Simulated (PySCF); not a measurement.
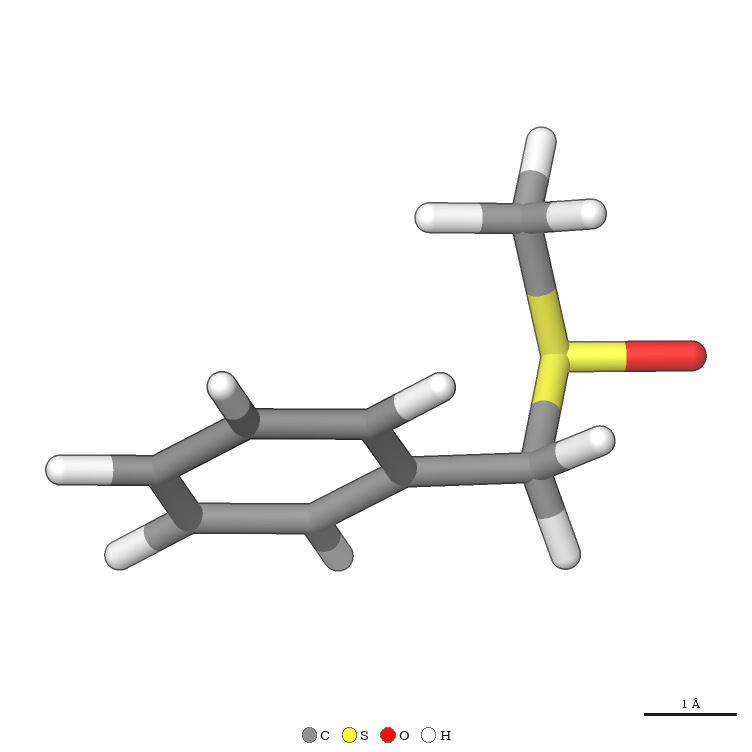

Stick drawing of a structure.

The geometry was computed by an optimisation with PBE0-D3(BJ)/def2-SVP. No frequency run is at hand to confirm it as a minimum.

Identify the structure.

It has 20 atoms: 8 carbon, 10 hydrogen, 1 oxygen and 1 sulfur (C8H10OS). SMILES: `C[S@@](=O)Cc1ccccc1`. Independent rings (smallest set): 1 of 6 members, 1 of them aromatic. Among its groups: sulfoxide. This geometry has C1 symmetry. Coordination: 2 C tetrahedral; 1 S trigonal pyramidal; 6 C trigonal planar.

The PBE0-D3(BJ)/def2-SVP geometry optimisation behind this (20 atoms in its input) took 3.8 min of wall time on one thread of Arm Neoverse V1, with a peak memory of 0.9 GiB. The host was shared with other jobs.
